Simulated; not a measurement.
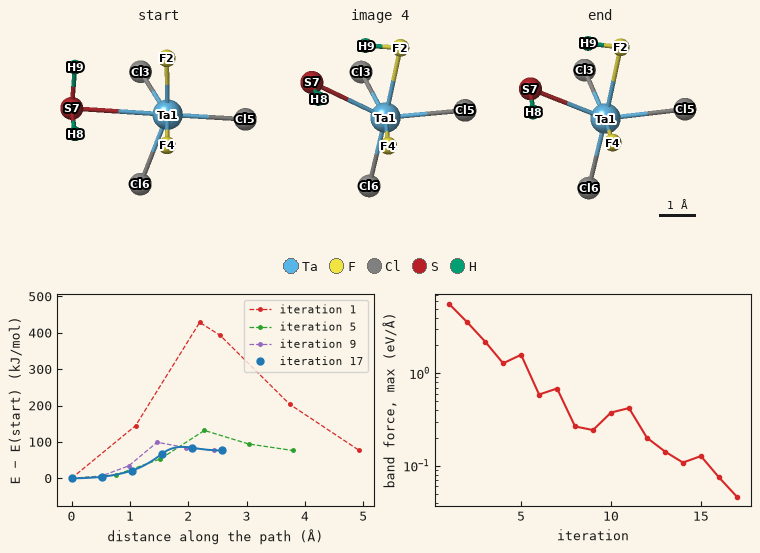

A search for the minimum-energy path of TaH2SCl3F2 by the nudged elastic band. Images are numbered from 0 (start) to 5 (end). The plot follows the band through its iterations. The picture is a ball-and-stick view, seen at a tilt.

The calculation used RKS PBE0-D4/def2-SVP. Settings: 4 movable images; no climbing image; force threshold 0.05 eV/Å; iteration limit 60; starting path through a guess of the saddle point.

### How did the profile develop, and is the result final?

The run is converged, with reservations. The band converged in 17 iterations. The largest component of the band force went from 5.6 to 0.046 eV/Å. No image climbed, so unless symmetry puts the highest image on the saddle point, the true maximum along this path can be higher. The first iteration put the highest image at 428.6 kJ/mol. The energy climbs by 84.0 kJ/mol to image 4 and then falls by 7.5 kJ/mol, so the end point sits at +76.5 kJ/mol.

The run took 4.3 min on 4 threads of Arm Neoverse V2, on a shared host, peak memory 0.49 GiB.
